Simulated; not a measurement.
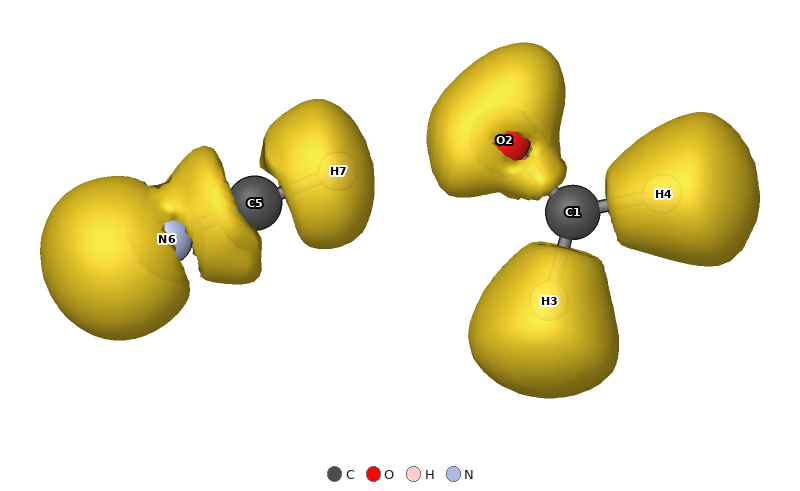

Figure 1: CH2O···HCN (SMILES C=O.C#N). Isosurface of the electron localisation function at 0.75 (yellow), seen across its widest extent. Only the valence region is drawn (cores and ρ < 0.01 e/Å³ removed).

Geometry: PBE0-D4/def2-TZVP.

Level of theory: RKS PBE0-D4/def2-TZVPPD.

```xyz
7

C    -0.1763    0.1084   -1.6430
O    -0.6172    0.7089   -0.7034
H     0.5233   -0.7400   -1.5205
H    -0.4502    0.3769   -2.6797
C     0.2292   -0.1392    2.1656
N     0.6267   -0.5601    3.1552
H    -0.1356    0.2451    1.2260
```

Question: Where are the electrons localised?

Answer: At this value the surface marks out three regions around hydrogen nuclei, one region on N in which the atom's valence shell and bonds are merged and one region on O in which the atom's valence shell and bonds are merged.

Values along some short contacts:
O2···H7 (2.04 Å): the ELF dips to about 0.05 between them. C–N (1.15 Å): the ELF peaks at about 0.85 between the atoms: a multiple bond.

The PBE0-D4/def2-TZVPPD run behind this (7 atoms in its input) took 2.3 s on 2 threads (processor not recorded). Command: `dft run in.yaml --threads 2 --pin off --events-out ev --progress --plain --max-ram 5222MiB`. The program was a development build.
